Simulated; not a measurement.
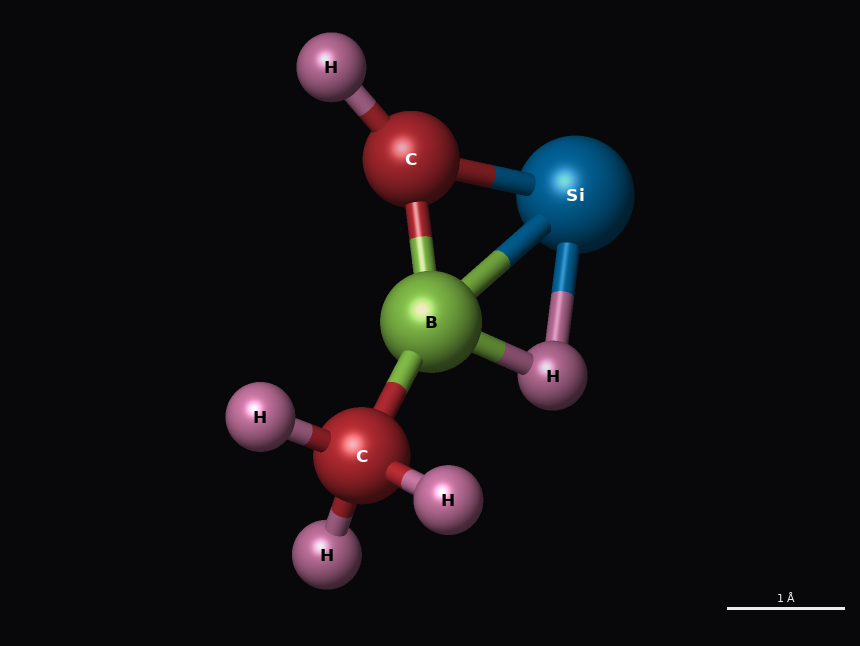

A ball-and-stick model of a molecule.

The geometry was computed by an optimisation with PBE0-D4/def2-TZVP. No frequency run is at hand to confirm it as a minimum.

Description:

The molecule is C2H5BSi. The point group is Cs. Coordination, clear cases only: 1 C tetrahedral.

The PBE0-D4/def2-TZVP run behind this (9 atoms in its input) needed 27 s of wall time on 2 threads of Arm Neoverse V2. The host was shared, and the program was a development build.
